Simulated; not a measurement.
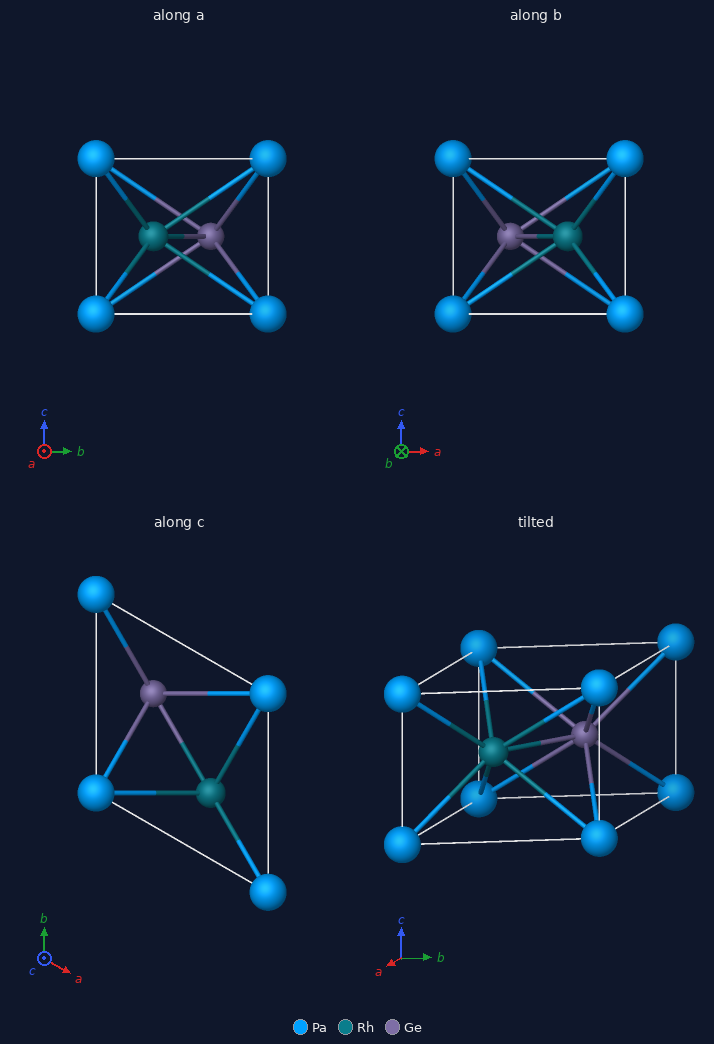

Ball-and-stick drawing of the structure, looking along the a axis, along the b axis, along the c axis and slightly off an axis. The parallelepiped is the conventional unit cell.

Lattice parameters: a = 4.366 Å, b = 4.366 Å, c = 3.417 Å, α = 90.00°, β = 90.00°, γ = 120.00°. Put a along x and b in the xy plane.

> Put the structure into a POSCAR file.

```
Pa Rh Ge
1.0
     4.366    0.000    0.000
    -2.183    3.781    0.000
     0.000    0.000    3.417
Pa Rh Ge
1 1 1
Direct
  0.0000 0.0000 0.0000
  0.6667 0.3333 0.5000
  0.3333 0.6667 0.5000
```

The starting point was a structure type filled with these elements by a generator (whether the compound takes this form wasn't checked). The cell was then strained or its atoms displaced on purpose. It was set up as input for a calculation with the program.

The LDA fixed-volume relaxation behind this (3 atoms in its input) was stopped at its time limit after 37 s of wall time on 4 threads (processor not recorded). The program was a development build.
